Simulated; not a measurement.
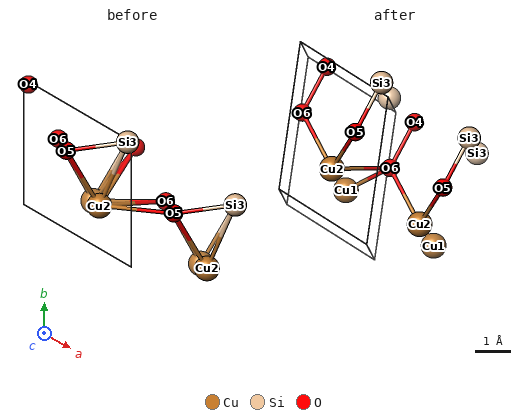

The structure of a crystal of Cu2SiO3 (built on the Ce2CuGe3-187 type type) before (left) and after (right) a relaxation, at one scale.

The picture is a ball-and-stick view of the cell of the calculation, repeated 2 × 1 × 1 with one cell outlined, seen along the c axis.

Case: shaken.

Level of theory: DFT, PBEsol, plane waves, PAW.

Input file:
```yaml
crystal:
  lattice:
    - [3.5784439178, -0.0172383855, 0.0015481266]
    - [-1.8041508387, 3.1273080031, -0.0185309074]
    - [0.0023580165, -0.0312302542, 5.467275465]
  atoms:
    - { symbol: Cu, position: [0.6456927489, 0.3511246688, 0.2421808923] }
    - { symbol: Cu, position: [0.7021684278, 0.3411389036, 0.7245456055] }
    - { symbol: Si, position: [-0.0348388082, -0.0221946377, -0.0026875094] }
    - { symbol: O, position: [0.0426789416, -0.0239556676, 0.4868099111] }
    - { symbol: O, position: [0.395527639, 0.6258280024, -0.0420290409] }
    - { symbol: O, position: [0.3195886937, 0.6835317865, 0.528026065] }
kpoints:
  mp_grid: { grid: [6, 6, 4] }
hamiltonian:
  xc: pbesol
scf:
  occupations: { method: fermi_dirac, width: 0.05 }
relax:
  f_tol: 0.01
  cell: {}
  max_steps: 120
output:
  write_density: true
  write_potential: true
  elf: true
  volumetric_format: npy
```

Run as
```bash
dft run input.yaml --threads 2 --pin off --max-ram 2211MiB --backend cpu --events-out ev --progress --plain --runs-dir out
```

### Summarise the run.

The energy falls by 733 meV per atom in 34 accepted moves (40 points after the start). Largest force component: 1.9 eV/Å at the start, 0.0014 eV/Å at the end. Pressure: 1.38 GPa at the start and 0.00 GPa at the end. The line search rejected the trial steps at points 28, 34 of the run, counted from 0. At 4 points the geometry stayed and the basis and grid were re-selected for the new cell (energy shift of 41.8 meV per atom at most each time). The atom that moves furthest relative to the cell is O5 (0.89 Å roughly along +a). By element the largest moves are O 0.89 Å, Cu 0.64 Å, Si 0.47 Å. The volume changes by +10.7 %, with a 3.578 → 2.993 Å (−16.4 %), b 3.610 → 4.289 Å (+18.8 %), c 5.467 → 5.860 Å (+7.2 %), α 90.6° → 82.7°, β 89.9° → 99.3°, γ 120.3° → 114.2°. Some distances before and after: Cu2–O4 2.548 → 3.760 Å, Si3–O5 2.449 → 3.506 Å, Cu2–O5 2.500 → 3.516 Å, Cu2–O6 2.311 → 3.247 Å. Near contacts open, among them: Cu1–O4 (2.37 → 3.10 Å), Cu1–Si3 (2.38 → 3.28 Å), Cu2–O6 (2.31 → 3.25 Å). Bond angles that change, for instance: O4–Cu2–O5 88.9° → 169.1°, Cu1–O5–Si3 70.9° → 131.6°, O4–Cu1–O5 101.6° → 154.7°. The space group stays P1 (No. 1).

Run time: the PBEsol relaxation behind this (6 atoms in its input) took 1.8 min (wall time) on 2 threads of AMD EPYC 9R45 (Zen 5), with a peak memory of 0.52 GiB. The host was shared, and the program was a development build.
